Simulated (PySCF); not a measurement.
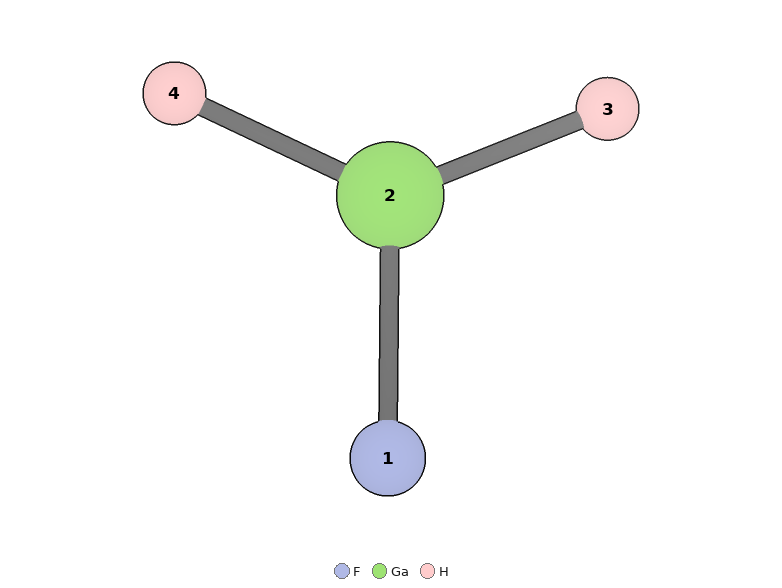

The atoms are numbered. The geometry was computed by an optimisation with PBE0-D3(BJ)/def2-SVP. No frequency run is at hand to confirm it as a minimum.

How are the neighbours of atom 2 arranged?

Answer. Ga2 has 3 neighbours (F1 at 1.76, H3 at 1.56, H4 at 1.56 Å); the arrangement is trigonal planar.

Run time: the PBE0-D3(BJ)/def2-SVP geometry optimisation behind this (4 atoms in its input) took 4.1 s on one thread (processor not recorded).
